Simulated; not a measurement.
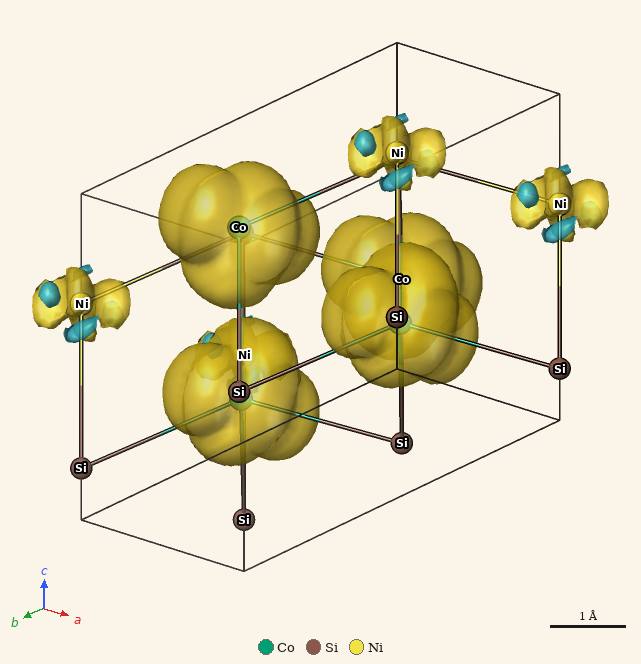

Co₃Si₄Ni. Isosurfaces of the spin density (up minus down) at +0.008 (yellow) and −0.008 e/Å³ (cyan), seen at an oblique angle. Sticks mark near contacts.

Space group Pmm2; a structure generated by program, which may or may not match a known phase; spin-polarised.

Level of theory: DFT PBE, scalar-relativistic, plane waves, PAW.

In a PAW calculation such maps are meaningful between the atoms, not at the nuclei.

```yaml
crystal:
  lattice:
    - [2.82317, 0.00000, 0.00000]
    - [0.00000, 6.74476, 0.00000]
    - [0.00000, 0.00000, 4.77113]
  atoms:
    - { symbol: Co, position: [0.50000, 0.24833, 0.33507] }
    - { symbol: Co, position: [0.50000, 0.75167, 0.33507] }
    - { symbol: Co, position: [0.00000, 0.50000, 0.66496] }
    - { symbol: Si, position: [0.50000, 0.25334, 0.84155] }
    - { symbol: Si, position: [0.50000, 0.74666, 0.84155] }
    - { symbol: Si, position: [0.00000, 0.00000, 0.15839] }
    - { symbol: Si, position: [0.00000, 0.50000, 0.16133] }
    - { symbol: Ni, position: [0.00000, 0.00000, 0.66207] }
```

Q: Where is the spin, and how is it ordered?

A: The largest spin moments sit on Co: +0.4 μB (×3) in one cell of 8 atoms: parallel main moments (a ferromagnetic arrangement) in this solution. The cell of the calculation (8 atoms) carries 1.2 μB of net spin moment.

The PBE cell relaxation behind this (8 atoms in its input) took 10 min of wall time on 4 threads of Intel Xeon at 2.5 GHz (Skylake/Cascade Lake), with a peak memory of 1.3 GiB. The command was `dft run input.yaml --threads 4 --pin off --max-ram 8192MiB --backend cpu --events-out ev --progress --plain --runs-dir out`. The host was shared, so the time is rough. The program was a development build.
